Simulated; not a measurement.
# The band structure of honeycomb ZnS monolayer in an electric field

Honeycomb ZnS monolayer, with a = 3.870 Å in the plane. Computed with PBE (a plane-wave cutoff of 420 eV and 12 × 12 × 1 k-points). The field stands at right angles to the layer. Each panel has its zero at its own valence-band top.

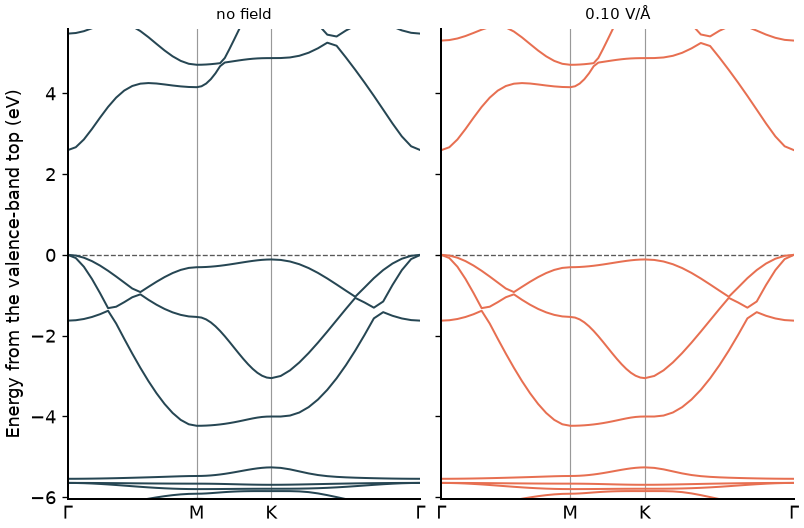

| field | gap on the path (eV) | smallest vertical gap (eV) | valence top | conduction bottom |
| --- | --- | --- | --- | --- |
| no field | 2.59 | 2.59 | Γ | Γ |
| 0.10 V/Å | 2.59 | 2.59 | Γ | Γ |

The gap on this path changes by less than 0.01 eV. PBE as a rule gives too small a gap, so the measured one is probably larger.

Measured cost of the runs behind these results (PBE-D3(BJ), ZnS, 2 atoms, k-mesh 12×12×1, cutoff 420 eV), all on 2 threads of Arm Neoverse V1, shared host:

| run | wall time |
| --- | --- |
| SCF, bands and DOS | 8.9 s |
| SCF and bands | 8.1 s |
